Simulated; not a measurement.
**AlGaP2 (zincblende [001] superlattice): a band-gap study from LDA to G0W0 at the band limit**

The study climbs from cheap functionals to G0W0 on AlGaP2 (zincblende [001] superlattice) and then asks what each convergence step is worth.

Method: density functionals, hybrids, G0W0, plane waves, PAW.

## (1) The structure

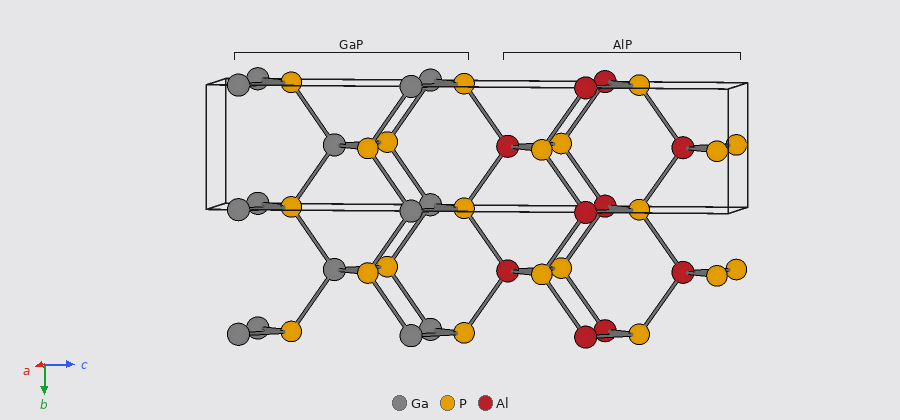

The starting structure, seen from the side, with the c axis across the page (gallium grey, phosphorus orange, aluminium red). 1×2×1 cells are drawn. Some periodic images of atoms are drawn too.

The cell holds 12 atoms: 3 Ga, 6 P and 3 Al. Its edges and angles: a = 3.830 Å, b = 3.830 Å, c = 16.219 Å, α = 90.0°, β = 90.0°, γ = 90.0°. It derives from GaP. Regions: GaP, 6 atoms (3 Ga and 3 P); AlP, 6 atoms (3 Al and 3 P). The structure's axis is c.

The structure was relaxed with LDA. The runs that relaxed it are not among those shown. The default PAW set here is soft_2. Its files were made with PBE.

## (2) LDA bands

The cheap functional maps the bands first; the places of the edges decide which points the dearer methods must see.

This step: DFT, LDA, plane waves, PAW.

The input, input.yaml:

```yaml
crystal:
  lattice:
    - [3.8303724008, 0.0, 0.0]
    - [0.0, 3.8303724008, 0.0]
    - [0.0, 0.0, 16.2185947148]
  atoms:
    - { symbol: Ga, position: [0.0, 0.0, 0.042932529] }
    - { symbol: P, position: [0.5, 0.0, 0.1256594997] }
    - { symbol: Ga, position: [0.5, 0.5, 0.2083142228] }
    - { symbol: P, position: [0.0, 0.5, 0.2909689459] }
    - { symbol: Ga, position: [0.0, 0.0, 0.3736959166] }
    - { symbol: P, position: [0.5, 0.0, 0.4567228948] }
    - { symbol: Al, position: [0.5, 0.5, 0.5403833102] }
    - { symbol: P, position: [0.0, 0.5, 0.6243133087] }
    - { symbol: Al, position: [0.0, 0.0, 0.7083142228] }
    - { symbol: P, position: [0.5, 0.0, 0.7923151369] }
    - { symbol: Al, position: [0.5, 0.5, 0.8762451354] }
    - { symbol: P, position: [0.0, 0.5, 0.9599055508] }
kpoints:
  mp_grid: { grid: [6, 6, 2] }
  band_path:
    path:
      - [[0.0, 0.0, 0.0], [0.0, 0.5, 0.0], [0.5, 0.5, 0.0], [0.0, 0.0, 0.0], [0.0, 0.0, 0.5], [0.0, 0.5, 0.5], [0.5, 0.5, 0.5], [0.0, 0.0, 0.5]]
      - [[0.0, 0.5, 0.0], [0.0, 0.5, 0.5]]
      - [[0.5, 0.5, 0.0], [0.5, 0.5, 0.5]]
    npoints: 10
hamiltonian:
  xc: lda
scf:
  occupations: { method: fermi_dirac, width: 0.02 }
  n_extra_bands: 8
output:
  eigenvalues: true
  write_density: true
  write_potential: true
  elf: true
  volumetric_format: npy
```

Started as:

```sh
> dft run input.yaml --threads 3 --pin off --max-ram 92160MiB --backend cuda --events-out ev --progress --plain --runs-dir out --devices 1 --max-vram 13GiB  # rebuilt from the run's record
```

Numbers of over 12 decimals in the logs are rounded to 6 here.

Log:

```text
scf.n_extra_bands = 8 over 39 filled bands (N_el = 78.0): the run solves 47 bands
GPUs: using 1 of 1 available (devices: 1).
Engine: dft, x86_64-unknown-linux-gnu
Pseudopotentials: kind: paw
Pseudopotential: Ga, paw, valence charge 13, recommended cutoff 420 eV (normal), Ga.paw
Pseudopotential: P, paw, valence charge 5, recommended cutoff 420 eV (normal), P.paw
Pseudopotential: Al, paw, valence charge 3, recommended cutoff 420 eV (normal), Al.paw
Functional definition: SPW92
  exchange = slater_x
  correlation = pw_c
device memory: the entry about to start is reckoned to put 3.1 GiB on a device that reports 36.8 GiB free (of which the cap on the GPU budget leaves the run 13.0 GiB)
GPU FFT provider: cuFFT
GPU libraries: cuBLAS 13.8.2, cuFFT 12.4.0, cuSOLVER 12.3.4
Crystal: 12 atoms, lattice volume = 237.955 Å³
Basis set: ecut = 420 eV, 4647 PW (Γ)
Bands: 47, of which v1, the nominal top of the filled ones, is band 39 counted from 1 (38 counted from 0)
Symmetry: 8 space group operations
Space group: P-4m2 (ITA 115), of the structure as read, at distance tolerance 6.2e-5 Å
k-points: 20 of 72
Non-local potential: Ga, projectors of the file, l = 0: 2, l = 1: 2, l = 2: 3, l = 3: 1
Non-local potential: P, projectors of the file, l = 0: 2, l = 1: 2, l = 2: 2
Non-local potential: Al, projectors of the file, l = 0: 2, l = 1: 2, l = 2: 1
PAW form: soft (Blöchl's): semilocal exchange-correlation on the pseudo side does not see the compensation charge
PAW frozen core: Ga, regenerated for the run's functional, and the local potential with it (the file was generated under x = pbe(κ = 0.804, μ = 0.219515), c = pbe(β = 0.066725))
PAW frozen core: P, regenerated for the run's functional, and the local potential with it (the file was generated under x = pbe(κ = 0.804, μ = 0.219515), c = pbe(β = 0.066725))
PAW frozen core: Al, regenerated for the run's functional, and the local potential with it (the file was generated under x = pbe(κ = 0.804, μ = 0.219515), c = pbe(β = 0.066725))
PAW one-centre angular grid: Ga, 590 points (default); XC on 64 Gauss nodes
PAW one-centre angular grid: P, 110 points (default); XC on 64 Gauss nodes
PAW one-centre angular grid: Al, 110 points (default); XC on 64 Gauss nodes
Initial density: superposition of atomic densities (neutral atoms: chi_scale 0, normalization atom), corrected by the library's trained network
Initial wavefunctions: pseudopotential atomic-orbital guess
GPU buffer pool allocated for 87480 grid points (all kernels)
GPU transforms: local potential and band sums: pruned to the plane-wave sphere, on 25×25×120
Functional: x = slater, c = lda
SCF iter   1: F=—  HF=-17021.406685 eV  |F-HF|=—  |Δ(HF+E_count)|=         —  Δρ=5.65e-3  dr2=7.82e-2  ethr=1.77e-3  ⟨swp⟩=10.7  Hψ=4697  notcnv=0
preconditioner: auto → Resta (q_TF=auto, 2.265 Å⁻¹)  ε∞=4.2  [insulator: Δε(μ)=1.309 eV  Ē_g=11.804 eV  σ=0.020 eV  W_gap=1.00  n_scr=46 (ndim 8)  ℏωp=21.3 eV  f_vac=0.000  D(μ)=0.00/eV (n_scr^D=0)  ε∞_Penn≈4.2]
SCF iter   2: F=—  HF=-17021.388237 eV  |F-HF|=—  |Δ(HF+E_count)|=   1.84e-2  Δρ=2.84e-3  dr2=1.63e-2  ethr=1.00e-4  ⟨swp⟩=2.8  Hψ=1514  notcnv=0  defer=80
SCF iter   3: F=—  HF=-17021.384668 eV  |F-HF|=—  |Δ(HF+E_count)|=   3.57e-3  Δρ=5.94e-4  dr2=1.73e-3  ethr=2.09e-5  ⟨swp⟩=2.8  Hψ=1412  notcnv=0  defer=80
SCF iter   4: F=—  HF=-17021.384487 eV  |F-HF|=—  |Δ(HF+E_count)|=   1.82e-4  Δρ=2.08e-4  dr2=1.33e-4  ethr=2.22e-6  ⟨swp⟩=3.2  Hψ=1893  notcnv=0  defer=80
SCF iter   5: F=—  HF=-17021.384431 eV  |F-HF|=—  |Δ(HF+E_count)|=   5.56e-5  Δρ=6.01e-5  dr2=1.15e-5  ethr=1.71e-7  ⟨swp⟩=2.4  Hψ=1640  notcnv=0  defer=80
SCF iter   6: F=—  HF=-17021.384497 eV  |F-HF|=—  |Δ(HF+E_count)|=   6.64e-5  Δρ=3.53e-5  dr2=2.78e-6  ethr=1.47e-8  ⟨swp⟩=2.0  Hψ=1726  notcnv=0  defer=80
SCF iter   7: F=—  HF=-17021.384496 eV  |F-HF|=—  |Δ(HF+E_count)|=   9.59e-7  Δρ=1.45e-5  dr2=4.19e-7  ethr=3.57e-9  ⟨swp⟩=2.0  Hψ=1568  notcnv=0  defer=80
SCF iter   8: F=-17021.384496 eV  HF=-17021.384496 eV  |F-HF|=2.48e-8  |Δ(HF+E_count)|=   5.37e-8  Δρ=3.43e-6  dr2=3.14e-8  ethr=1.28e-10  ⟨swp⟩=11.6  Hψ=3723  notcnv=0
SCF 1 converged in 8 iterations: F = -17021.384496 eV  dr2 = 3.14e-8
[...]
device memory: the entry about to start is reckoned to put 3.3 GiB on a device that reports 40.5 GiB free (of which the cap on the GPU budget leaves the run 13.0 GiB)
NSCF: frozen V_eff on 93 k-points
SCF converged after 8 iterations
Free energy (F): -17021.384496 eV
Harris-Foulkes:  -17021.384496 eV  (|F-HF|=2.48e-8)
Internal energy: -17021.384496 eV  (E = F + TS)
E sigma→0 (E₀):  -17021.384496 eV
Fermi energy:    6.807333 eV
--- Per-component energies (eV) ---
  E_band       = -190.254406
  E_kinetic    = 846.636142
  E_local      = -11135.880035  (includes V_loc(G=0)·N_el)
  E_nonlocal   = 1526.677637
  E_hartree    = 5254.567953
  E_xc         = -694.607162
  E_vxc        = -632.890836  (∫ρ·V_xc dr)
  E_paw        = -10309.521548  (= ΣΔE_a)
  E_vpaw       = -1303.918746  (= ΣTr[D̂ρ^β])
  E_aug_tail   = -0.000350  (compensation charges beyond the density's cutoff)
  E_ewald      = -2515.313832
  E_core_change = 6.056698  (= ΣΔE_core)
  E_smearing   = -0.000000  (= −TS)
  E_closure    = 0.000000  (closes the sum)
  Σ components = -17021.384496   (vs F -17021.384496, Δ=0.00e0)
--- Band table (eV; the first three rows and the last of 20) ---
  k-point 0: bands = [... 35 lower, 5.2025, 6.1315, 6.1410, 6.1410, 7.4815, 7.8402, 7.9693, 8.1522, ... 4 higher]
  k-point 1: bands = [... 35 lower, 5.6723, 5.6723, 5.9711, 5.9711, 7.4652, 7.7826, 8.1912, 8.2433, ... 4 higher]
  k-point 2: bands = [... 35 lower, 5.3086, 5.4299, 5.6155, 6.0540, 7.9391, 8.5193, 8.5281, 9.0115, ... 4 higher]
  k-point 19: bands = [... 35 lower, 3.3749, 3.4233, 3.4406, 3.4406, 7.8906, 7.8906, 8.2601, 8.2601, ... 4 higher]
```

The job ended after 8.3 s (1 × NVIDIA H100 80GB HBM3 (shared by 6 runs) with 3 threads of AMD EPYC 7R13 (Zen 3), shared host; peak memory 1 GiB; 11 s of CPU time).

The column dr2 measures how far the density is from self-consistency, as an energy; F and HF (Harris–Foulkes) agree once it is small.

Numbers from this step:

```yaml
filled_bands: 39
gap: 1.324 eV
valence_top_at: Γ
conduction_bottom_at: Z
least_direct_gap: 1.341 eV
```

The gap is indirect, with the least direct gap 0.016 eV higher.

The electronic bands at the labelled points (eV, zero at the top of the highest nominally filled band):

```
    point  band 36  band 37  band 38  band 39  band 40  band 41  band 42  band 43
        Γ    -0.94    -0.01     0.00     0.00     1.34     1.70     1.83     2.01
        X    -1.05    -1.04    -1.01    -1.01     2.31     2.53     2.62     2.97
        M    -2.51    -2.50    -2.50    -2.48     1.36     1.36     1.80     2.12
        Γ    -0.94    -0.01     0.00     0.00     1.34     1.70     1.83     2.01
        Z    -0.47    -0.47    -0.17    -0.17     1.32     1.64     2.05     2.10
        R    -1.00    -1.00    -0.99    -0.97     1.92     2.23     3.04     3.25
        A    -2.77    -2.72    -2.70    -2.70     1.75     1.75     2.12     2.12
        Z    -0.47    -0.47    -0.17    -0.17     1.32     1.64     2.05     2.10
jump to X    -1.05    -1.04    -1.01    -1.01     2.31     2.53     2.62     2.97
        R    -1.00    -1.00    -0.99    -0.97     1.92     2.23     3.04     3.25
jump to M    -2.51    -2.50    -2.50    -2.48     1.36     1.36     1.80     2.12
        A    -2.77    -2.72    -2.70    -2.70     1.75     1.75     2.12     2.12
```

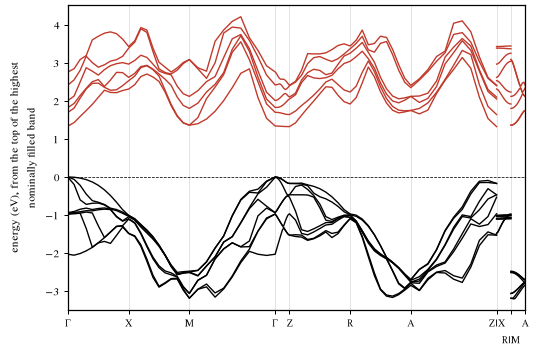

Electronic bands along the path; lines of filled and empty bands in two colours.

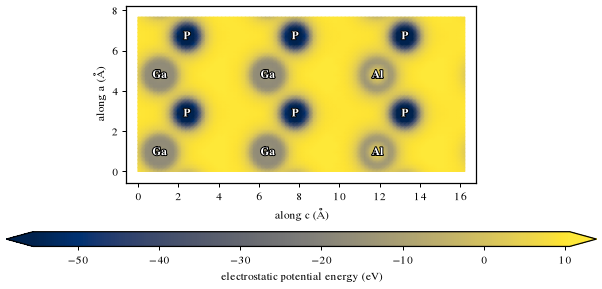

Electrostatic potential energy in the ca plane at fractional y = 0.000, with atoms of Ga and P and Al within 0.2 Å of it. With pseudopotentials it is smooth inside the atoms' cores, unlike the true potential. The map starts off the cell's origin, so that atoms lie inside it.

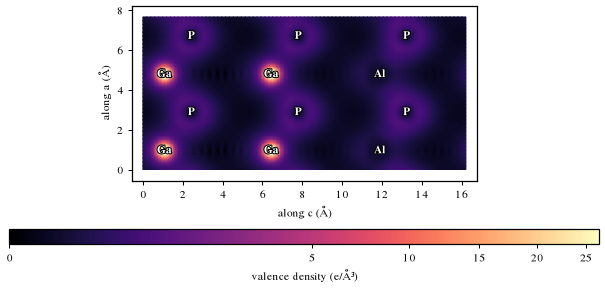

Valence density in the ca plane at fractional y = 0.000, with atoms of Ga and P and Al within 0.2 Å of it. It is the smooth field of the valence electrons, not physical close to the nuclei. The map starts off the cell's origin, so that atoms lie inside it. The colour scale is stretched toward low values.

## (3) LDA+SOC

The many-body steps leave out spin-orbit coupling, so its effect is taken from a two-component run, with twice the bands.

This step: DFT, LDA with spin-orbit coupling, plane waves, PAW.

input.yaml, the sections that differ from step 2:

```yaml
kpoints:
  mp_grid: { grid: [6, 6, 2] }
  band_path:
    path:
      - [0.0, 0.0, 0.0]
      - [0.0, 0.5, 0.0]
      - [0.5, 0.5, 0.0]
      - [0.0, 0.0, 0.5]
      - [0.0, 0.5, 0.5]
      - [0.5, 0.5, 0.5]
    npoints: 1
scf:
  occupations: { method: fixed }
  n_extra_bands: 16
magnetization:
  noncollinear: true
  spin_orbit: true
output:
  eigenvalues: true
# crystal, hamiltonian: as in step 2
```

Log:

```text
[...]
GPUs: using 1 of 1 available (devices: 1).
[...]
non-collinear run that drives no moment, with spin-orbit: no starting moment large enough to seed its density (crystal.atoms[].spin), no starting occupations that ask for one, no magnetisation constraint and no magnetic field, so the semilocal B_xc is pinned to zero
[...]
GPU FFT provider: cuFFT
[...]
k-point 0: bands = [... 74 lower, 6.1606, 6.1606, 6.1663, 6.1663, 7.4814, 7.4814, 7.8404, 7.8404, ... 12 higher]
  k-point 1: bands = [... 74 lower, 5.9509, 5.9509, 5.9938, 5.9938, 7.4651, 7.4651, 7.7825, 7.7825, ... 12 higher]
  k-point 2: bands = [... 74 lower, 5.6101, 5.6193, 6.0540, 6.0563, 7.9388, 7.9392, 8.5167, 8.5213, ... 12 higher]
  k-point 19: bands = [... 74 lower, 3.4394, 3.4394, 3.4468, 3.4468, 7.8896, 7.8896, 7.8907, 7.8907, ... 12 higher]
[key lines of the parts left out:]
SCF converged after 9 iterations
Magnetization: |M| = 0.0000 μB,  M = (+0.0000, +0.0000, +0.0000) μB
Free energy (F): -17021.628059 eV
Fermi energy:    6.166261 eV
```

It took 12 s on 1 × NVIDIA H100 80GB HBM3 (shared by 6 runs) with 3 threads; peak memory 1.1 GiB.

This step gave:

| Quantity | Value |
| --- | --- |
| gap | 1.299 eV |
| valence top at | Γ |
| conduction bottom at | Z |
| least direct gap | 1.315 eV |

The gap stands −0.03 eV against LDA.

## (4) HSE06

HSE06 mixes in a quarter of exact exchange at short range. Exchange couples all pairs of k points, which makes a full band path dear, so levels are read on the mesh and at chosen points.

This step: DFT, HSE06, plane waves, PAW.

Changes to input.yaml since step 3:

```diff
@@ -19,3 +19,3 @@
 kpoints:
-  mp_grid: { grid: [6, 6, 2] }
+  mp_grid: { grid: [4, 4, 2] }
   band_path:
@@ -30,9 +30,6 @@
 hamiltonian:
-  xc: lda
+  xc: hse06
 scf:
   occupations: { method: fixed }
-  n_extra_bands: 16
-magnetization:
-  noncollinear: true
-  spin_orbit: true
+  n_extra_bands: 8
 output:
```

Log:

```text
[...]
GPUs: using 1 of 1 available (devices: 1).
[...]
davidson cushion auto → on  (no smearing: the cushion is to keep the highest requested band from converging to the state above it; pin scf.eigensolver.cushion to override)
[...]
GPU FFT provider: cuFFT
GPU libraries: cuBLAS 13.8.2, cuFFT 12.4.0, cuSOLVER 12.3.4
Crystal: 12 atoms, lattice volume = 237.955 Å³
Basis set: ecut = 420 eV, 4647 PW (Γ)
[...]
E sigma→0 (E₀):  -17507.883246 eV
Fermi energy:    5.910809 eV
[...]
--- Band table (eV; the first three rows and the last of 12) ---
  k-point 0: bands = [... 35 lower, 4.8993, 5.8989, 5.8989, 5.9108, 8.0524, 8.4954, 8.6064, 8.8200, ... 4 higher]
  k-point 1: bands = [... 35 lower, 5.4007, 5.4162, 5.7264, 5.7264, 8.0548, 8.3800, 8.8743, 8.9230, ... 4 higher]
  k-point 2: bands = [... 35 lower, 5.0092, 5.1918, 5.2162, 5.6628, 8.8848, 9.3728, 9.4925, 9.5490, ... 4 higher]
  k-point 11: bands = [... 35 lower, 2.9392, 2.9447, 2.9904, 2.9904, 8.4621, 8.4621, 8.8463, 8.8463, ... 4 higher]
[key lines of the parts left out:]
Free energy (F): -17507.883246 eV
```

Run time: 39 s. Hardware: 1 × NVIDIA H100 80GB HBM3 (shared by 6 runs) with 3 threads; peak memory 1.7 GiB.

This step gave:

* gap: 2.142 eV
* valence top at: Γ
* conduction bottom at: Γ
* least direct gap: 2.142 eV

The gap stands +0.82 eV against LDA, and the conduction bottom moves to Γ.

## (5) G0W0, 4×4×2 mesh, 179 empty bands, screening to 48 eV

Now the one-shot GW correction: screening in the RPA, then the self-energy of the levels asked for.

This step: G0W0 on LDA, plane waves, PAW.

Changes to input.yaml since step 4:

```diff
@@ -20,17 +20,11 @@
   mp_grid: { grid: [4, 4, 2] }
-  band_path:
-    path:
-      - [0.0, 0.0, 0.0]
-      - [0.0, 0.5, 0.0]
-      - [0.5, 0.5, 0.0]
-      - [0.0, 0.0, 0.5]
-      - [0.0, 0.5, 0.5]
-      - [0.5, 0.5, 0.5]
-    npoints: 1
 hamiltonian:
-  xc: hse06
+  xc: lda
 scf:
   occupations: { method: fixed }
-  n_extra_bands: 8
-output:
-  eigenvalues: true
+gw:
+  n_empty_bands: 179
+  ecut_chi: 48
+  qp_bands: [v4, c4]
+  qp_kpoints: band_edges
+  screening: { model: contour_deformation }
```

Log:

```text
GPUs: using 1 of 1 available (devices: 1).
[...]
GPU FFT provider: cuFFT
GPU libraries: cuBLAS 13.8.2, cuFFT 12.4.0, cuSOLVER 12.3.4
Crystal: 12 atoms, lattice volume = 237.955 Å³
Basis set: ecut = 420 eV, 4647 PW (Γ)
Bands: 51, of which v1, the nominal top of the filled ones, is band 39 counted from 1 (38 counted from 0)
Symmetry: 8 space group operations
[...]
k-points: 12 of 32
[...]
0    43      8.1533    -6.8761    -3.6839   -11.2739  0.7872     8.8730     8.8672  root
[...]
11    40      7.8915    -6.0017    -3.5452   -10.0822  0.7889     8.4299     8.4268  root
    11    41      7.8915    -6.0017    -3.5452   -10.0822  0.7889     8.4299     8.4268  root
    11    42      8.2650    -6.9745    -3.5662   -11.0848  0.7914     8.8123     8.8090  root
    11    43      8.2650    -6.9745    -3.5662   -11.0848  0.7914     8.8123     8.8090  root
[key lines of the parts left out:]
SCF converged after 8 iterations
Free energy (F): -17021.157969 eV
Fermi energy:    6.155881 eV
```

Run time: 30 s. Hardware: 1 × NVIDIA H100 80GB HBM3 (shared by 6 runs) with 3 threads; peak memory 1.4 GiB.

This step gave:

- bands summed: 218
- RPA ε∞ on this mesh (eigenvalues): 9.306, 11.78, 11.78
- plane waves in the screening matrix: 167
- G0W0 gap on the mesh: 1.758 eV
- k of the valence top: 0, 0, 0
- k of the conduction bottom: 0, 0, 0
- starting gap on the mesh: 1.309 eV
- least direct G0W0 gap on the computed points: 1.758 eV

The gap on the mesh goes from 1.31 eV to 1.76 eV, a correction of +0.45 eV, though a band edge has moved to another state.

(Part 1 of 2 ends here.)

[Paths, hosts, dates, memory and timing lines, banners, echoed tables and standing remarks are left out of the program output.]

[Logs are printed without paths, hosts, clocks, repeated set-up lines and the standing remarks that a program may print on its own settings, such as how far it seeks lower states.]

[Runs of the session that timed out or met a known fault of the program may be left out.]

[Cells called generated may have been cut or substituted from an entry of the Crystallography Open Database or the Materials Project.]

[Hosts, paths, dates, database ids (printed as entryN), source tags and the programs' standing remarks are cut or masked in the printed files.]
